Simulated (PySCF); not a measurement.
# C₅H₇N₃O: runs on many settings, part 2 of 2

PySCF 2.14.0. Atoms count from 0. The steps go on from the part before.

## (4) NMR shieldings: HSE06/3-21G

The job: settings as JSON, then the geometry in Å.

```
{"job": {"kind": "nmr", "xc": "HSE06", "basis": "3-21G", "pop": true, "grid": 0, "scf": {"max_cycle": 8}}, "charge": 0, "multiplicity": 1}
C     -2.310803    -1.099932     0.689610
C     -2.004175     0.274783     0.161786
O     -2.844442     1.123309    -0.033280
C     -0.582942     0.522200    -0.109473
C      0.032296     1.687158    -0.607268
N      1.329474     1.456656    -0.698812
N      1.481401     0.219840    -0.279342
C      2.765086    -0.408369    -0.208788
N      0.384978    -0.380518     0.082830
H     -3.377488    -1.201503     0.868397
H     -1.757657    -1.265252     1.611132
H     -1.978502    -1.843775    -0.030796
H     -0.408520     2.620391    -0.885705
H      3.247210    -0.181270     0.744280
H      2.631800    -1.484508    -0.296447
H      3.384686    -0.030266    -1.019534
```

With the program's defaults for keys left out, this is: GIAO HSE06/3-21G NMR shielding, non-relativistic, gas phase.

The log of the run:

```text
final grid: 14048 points
cycle   1  E = -431.1169795949  dE =  1.742e+00  |g| = 8.998e-01  |ddm| = 4.528e+00
cycle   2  E = -428.2685078880  dE =  2.848e+00  |g| = 2.800e+00  |ddm| = 3.729e+00
cycle   3  E = -431.1853261597  dE = -2.917e+00  |g| = 6.415e-01  |ddm| = 3.560e+00
cycle   4  E = -431.2884994223  dE = -1.032e-01  |g| = 1.819e-01  |ddm| = 7.241e-01
cycle   5  E = -431.2953846289  dE = -6.885e-03  |g| = 1.109e-01  |ddm| = 3.683e-01
cycle   6  E = -431.2979580772  dE = -2.573e-03  |g| = 3.705e-02  |ddm| = 1.472e-01
cycle   7  E = -431.2982205342  dE = -2.625e-04  |g| = 1.555e-02  |ddm| = 5.154e-02
cycle   8  E = -431.2982744078  dE = -5.387e-05  |g| = 2.628e-03  |ddm| = 1.683e-02
SCF not converged, last energy = -431.2982744078
```

Wall time 5 s (1 thread of Intel Xeon Platinum 8488C, shared host).

Why it failed: The cap of 8 cycles ended the SCF at a gradient of 2.6e-03. Cure: raise the cap. Numbers printed on the way are no properties of the molecule.

## (5) J couplings: PBE0/IGLO-II

The job, as its differences from that of step 4:

```diff
@@ -1,2 +1,2 @@
-{"job": {"kind": "nmr", "xc": "HSE06", "basis": "3-21G", "pop": true, "grid": 0, "scf": {"max_cycle": 8}}, "charge": 0, "multiplicity": 1}
+{"job": {"kind": "j", "xc": "PBE0", "basis": "IGLO-II", "scf": {"max_cycle": 55}}, "charge": 0, "multiplicity": 1}
 C     -2.310803    -1.099932     0.689610
```

Method: PBE0/IGLO-II indirect spin-spin coupling, non-relativistic, gas phase.

The log of the run:

```text
final grid: 137832 points
cycle   1  E = -433.6319405413  dE =  1.851e+00  |g| = 9.394e-01  |ddm| = 3.383e+00
cycle   2  E = -433.0360923313  dE =  5.958e-01  |g| = 1.956e+00  |ddm| = 2.755e+00
cycle   3  E = -433.8012857290  dE = -7.652e-01  |g| = 2.050e-01  |ddm| = 2.178e+00
cycle   4  E = -433.8066186541  dE = -5.333e-03  |g| = 1.422e-01  |ddm| = 2.477e-01
cycle   5  E = -433.8102033732  dE = -3.585e-03  |g| = 4.491e-02  |ddm| = 1.099e-01
cycle   6  E = -433.8106138609  dE = -4.105e-04  |g| = 1.157e-02  |ddm| = 3.382e-02
cycle   7  E = -433.8106382127  dE = -2.435e-05  |g| = 4.108e-03  |ddm| = 9.370e-03
cycle   8  E = -433.8106417270  dE = -3.514e-06  |g| = 1.035e-03  |ddm| = 3.246e-03
cycle   9  E = -433.8106419310  dE = -2.040e-07  |g| = 2.724e-04  |ddm| = 1.170e-03
cycle  10  E = -433.8106419460  dE = -1.500e-08  |g| = 1.104e-04  |ddm| = 3.315e-04
cycle  11  E = -433.8106419479  dE = -1.863e-09  |g| = 6.195e-05  |ddm| = 1.158e-04
cycle  12  E = -433.8106419486  dE = -7.867e-10  |g| = 1.041e-05  |ddm| = 5.255e-05
converged SCF energy = -433.8106419486

Indirect spin-spin couplings (Hz)
  i      j    bonds     total        FC       PSO       DSO        SD
  0 C    9 H    1    122.921   121.412     0.782     0.727         -
  0 C   10 H    1    117.244   115.525     0.953     0.766         -
  0 C   11 H    1    117.046   115.321     0.959     0.766         -
  0 C   12 H    4     -0.174    -0.173     0.287    -0.289         -
  1 C    9 H    2     -7.130    -6.716    -0.416     0.002         -
  1 C   10 H    2     -6.867    -6.766    -0.202     0.101         -
  1 C   11 H    2     -6.920    -6.826    -0.197     0.104         -
  1 C   12 H    3      0.279     0.369    -0.066    -0.025         -
  1 C   13 H    5     -0.467    -0.447     0.152    -0.172         -
  2 O    9 H    3     -1.192    -1.892     0.676     0.024         -
  2 O   10 H    3     -1.885    -2.395     0.254     0.256         -
  2 O   11 H    3     -1.867    -2.364     0.244     0.254         -
  2 O   13 H    6     -0.165    -0.209    -0.075     0.119         -
  3 C    9 H    3      3.993     4.036     0.284    -0.327         -
  3 C   10 H    3     -0.198    -0.124    -0.253     0.180         -
  3 C   11 H    3     -0.203    -0.130    -0.250     0.178         -
  3 C   12 H    2      9.163    10.063    -0.675    -0.224         -
  3 C   15 H    4      0.633     0.752     0.262    -0.381         -
  4 C    9 H    4      0.868     0.876     0.285    -0.293         -
  4 C   10 H    4     -0.235    -0.241     0.214    -0.208         -
  4 C   11 H    4     -0.243    -0.249     0.213    -0.207         -
  4 C   12 H    1    187.069   186.578    -0.624     1.115         -
  4 C   13 H    4     -0.512    -0.428     0.280    -0.364         -
  4 C   14 H    4      0.678     0.820     0.295    -0.437         -
  5 N   12 H    2    -13.179   -14.229     0.911     0.139         -
  5 N   13 H    3     -0.025    -0.160     0.061     0.074         -
  5 N   14 H    3     -4.082    -4.251    -0.046     0.216         -
  5 N   15 H    3     -1.372    -1.543     0.231    -0.061         -
  6 N   12 H    3     -9.627    -9.686    -0.185     0.245         -
  6 N   13 H    2      2.835     2.852     0.012    -0.029         -
  6 N   14 H    2      2.129     2.164     0.002    -0.037         -
  6 N   15 H    2      2.220     2.255     0.002    -0.037         -
  7 C   13 H    1    128.903   127.805     0.325     0.773         -
  7 C   14 H    1    128.818   127.777     0.259     0.781         -
  7 C   15 H    1    129.534   128.504     0.254     0.776         -
  8 N    9 H    4     -1.182    -1.214    -0.061     0.093         -
  8 N   10 H    4     -0.487    -0.539     0.218    -0.166         -
  8 N   11 H    4     -0.481    -0.535     0.217    -0.164         -
  8 N   12 H    3     -0.403    -0.603    -0.052     0.252         -
  8 N   13 H    3     -0.227    -0.367     0.055     0.085         -
  8 N   14 H    3     -1.565    -1.757     0.271    -0.079         -
  8 N   15 H    3     -3.761    -3.932    -0.032     0.204         -
  9 H   10 H    2    -13.025   -13.003     2.555    -2.577         -
  9 H   11 H    2    -13.118   -13.096     2.551    -2.572         -
 10 H   11 H    2    -19.040   -19.084     2.257    -2.214         -
 12 H   13 H    5     -0.389    -0.255     1.232    -1.366         -
 12 H   14 H    5      0.184     0.348     1.483    -1.647         -
 13 H   14 H    2    -14.718   -14.602     2.374    -2.490         -
 13 H   15 H    2    -14.961   -14.850     2.372    -2.483         -
 14 H   15 H    2    -14.152   -13.991     2.457    -2.618         -
```

Run time: 43 s. Hardware: 1 thread of Intel Xeon Platinum 8488C, shared host; peak memory 0.95 GiB.

The cap on cycles was not reached: the SCF converged in 12 cycles.

Couplings of 1 Hz or more over one to four bonds, nine at most for each number, with means over like pairs (isotopes 13C, 1H, 15N, 17O):

| pair | bonds | J (Hz) | Fermi contact (Hz) | dihedral (°) |
| --- | --- | --- | --- | --- |
| C4–H12 | 1 | 187.1 | 186.6 | – |
| C7–H13 | 1 | 129.1 | 128.0 | – |
| C0–H9 | 1 | 119.1 | 117.4 | – |
| H9–H10 | 2 | -15.1 | -15.1 | – |
| H13–H14 | 2 | -14.6 | -14.5 | – |
| N5–H12 | 2 | -13.2 | -14.2 | – |
| C3–H12 | 2 | 9.2 | 10.1 | – |
| C1–H9 | 2 | -7.0 | -6.8 | – |
| N6–H13 | 2 | 2.4 | 2.4 | – |
| N6–H12 | 3 | -9.6 | -9.7 | -180 |
| N8–H13 | 3 | -1.9 | -2.0 | – |
| N5–H13 | 3 | -1.8 | -2.0 | – |
| O2–H9 | 3 | -1.6 | -2.2 | – |
| C3–H9 | 3 | 1.2 | 1.3 | – |

Means hide unlike values in this fixed geometry: N5–H13 from -4.1 to 0.0 Hz; C3–H9 from -0.2 to 4.0 Hz. They hold only if the pairs exchange fast.

The spin-dipole term was not solved, so all couplings lack that part.

The response was solved for the nuclei of H alone, so couplings that need other nuclei can be missing.

Quadrupole couplings from the field gradients of the same density:

| atom | isotope | eQq/h (MHz) | η |
| --- | --- | --- | --- |
| O2 | 17O | 11.9 | 0.40 |
| N5 | 14N | -5.112 | 0.40 |
| N8 | 14N | -5.012 | 0.32 |
| N6 | 14N | -3.316 | 0.51 |

Shifts (PBE0/pcSseg-1, scaled to CDCl3) and these couplings together give the proton spectrum at 500 MHz below.

1H NMR δ 7.81 (s, 1H), 4.16 (s, 3H), 2.62 (s, 3H).

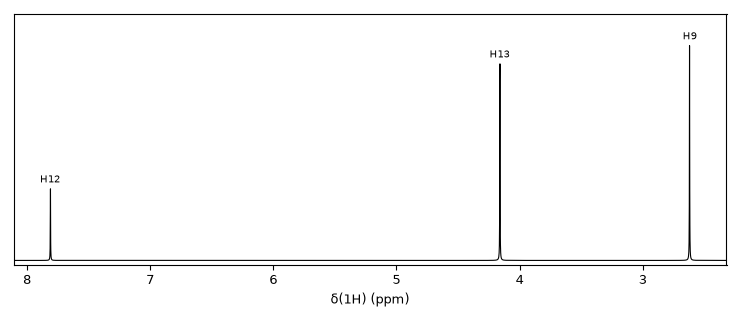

Simulated proton spectrum at 500 MHz, by exact diagonalisation of each spin system; lines 1.2 Hz wide, exchangeable protons uncoupled.

## (6) NMR shieldings: PBE0/MINI

The job, as its differences from that of step 5:

```diff
@@ -1,2 +1,2 @@
-{"job": {"kind": "j", "xc": "PBE0", "basis": "IGLO-II", "scf": {"max_cycle": 55}}, "charge": 0, "multiplicity": 1}
+{"job": {"kind": "nmr", "xc": "PBE0", "basis": "MINI", "pop": false, "scf": {"conv": 0.01, "max_cycle": 96}}, "charge": 0, "multiplicity": 1}
 C     -2.310803    -1.099932     0.689610
```

With the program's defaults for keys left out, this is: GIAO PBE0/MINI NMR shielding, non-relativistic, gas phase.

The log of the run:

```text
final grid: 137832 points
cycle   1  E = -430.1293499025  dE =  2.369e+00  |g| = 7.142e-01  |ddm| = 6.600e+00
cycle   2  E = -429.7528209684  dE =  3.765e-01  |g| = 1.389e+00  |ddm| = 2.973e+00
cycle   3  E = -430.3012609305  dE = -5.484e-01  |g| = 1.658e-01  |ddm| = 2.020e+00
cycle   4  E = -430.3068117950  dE = -5.551e-03  |g| = 8.422e-02  |ddm| = 3.100e-01
converged SCF energy = -430.3068117950

GIAO shielding tensors (ppm)
atom      isotropic    diamagn.    paramagn.     s11        s22        s33       span
  0 C      185.324     240.765     -55.441    165.988    181.373    208.610     42.622
  1 C      109.915     242.457    -132.542      3.654    152.636    173.454    169.800
  2 O     -555.539     380.435    -935.974  -1654.231   -499.049    486.661   2140.892
  3 C      106.846     240.703    -133.857     51.317     96.919    172.301    120.984
  4 C      114.889     250.066    -135.177     52.855    108.435    183.378    130.523
  5 N      -62.079     310.644    -372.723   -409.113    -17.126    240.003    649.117
  6 N      102.889     305.258    -202.369    -12.689    151.072    170.284    182.973
  7 C      177.556     239.401     -61.845    160.675    164.783    207.210     46.535
  8 N      -61.505     305.170    -366.674   -404.352     -6.063    225.900    630.252
  9 H       26.657      29.884      -3.227     21.106     24.787     34.079     12.973
 10 H       27.644      23.456       4.187     23.201     26.403     33.327     10.126
 11 H       27.658      23.487       4.171     23.275     26.387     33.314     10.039
 12 H       21.723      28.295      -6.572     18.634     22.004     24.531      5.897
 13 H       26.438      25.444       0.995     22.123     23.376     33.816     11.693
 14 H       26.071      24.070       2.001     20.091     25.325     32.798     12.706
 15 H       26.096      27.077      -0.981     20.768     24.610     32.909     12.141
```

Wall time 4.7 s (1 thread of Intel Xeon Platinum 8488C, shared host).

It converged, yet the result is unsound: the SCF threshold of 0.01 Eh is far too loose; the basis MINI is minimal. Its shieldings differ from those of step 2 (PBE0/pcSseg-1) by up to 244 ppm (O2).

## (7) What came out

The summary covers parts 1 to 2.

| quantity | value |
| --- | --- |
| 13C shifts against TMS (PBE0/pcSseg-1) | 196.1, 152.2, 141.1, 41.9, 30.5 ppm |
| 1H shifts against TMS (PBE0/pcSseg-1, means over atoms taken as alike) | 8.18, 4.30, 2.67 ppm |
| 17O shifts against H2O (PBE0/pcSseg-1) | 647.6 ppm |
| 15N shifts against NH3 (PBE0/pcSseg-1) | 371.4, 367.3, 270.1 ppm |
| lowest singlet (PBE0/def2-SVPD) | 3.99 eV (311 nm), f = 0.000 |
| brightest single state of those computed | state 2, 5.72 eV, f = 0.283 |
| lowest triplet | 3.44 eV |
| largest coupling of the table (PBE0/IGLO-II) | 1J(C,H) C4–H12, 187.1 Hz |
| property runs in this session | 5, of which 1 failed and 1 gave unsound results |

What this shows: Single values in the summary come from the first sound run of each kind (PBE0/pcSseg-1; PBE0/def2-SVPD; PBE0/IGLO-II), which need not be the best level. The most deshielded carbon is C1 (ketone carbonyl carbon), at 196.1 ppm: the double bond to the heteroatom, with no lone-pair donor beside it, deshields it most. At PBE0/pcSseg-1: The widest tensor belongs to O2: span 1247 ppm, with a paramagnetic part of -710 ppm. NICS(1)zz of -32 ppm above the planar ring from C3 marks a diatropic (aromatic) ring current. The first singlet state (HOMO→LUMO 0.96) lies at 3.99 eV and is dark; of the 6 states computed, the strongest absorption comes from state 2 at 5.72 eV. The lowest triplet lies 0.55 eV below the lowest singlet (triplets in Tamm-Dancoff, singlets in full TDDFT). In the run at PBE0/IGLO-II, the largest coupling of the table is C4–H12, 187.1 Hz, of which the Fermi-contact term gives 186.6 Hz. Couplings across rotatable bonds belong to this one conformer; where others are populated, the observed values are averages.
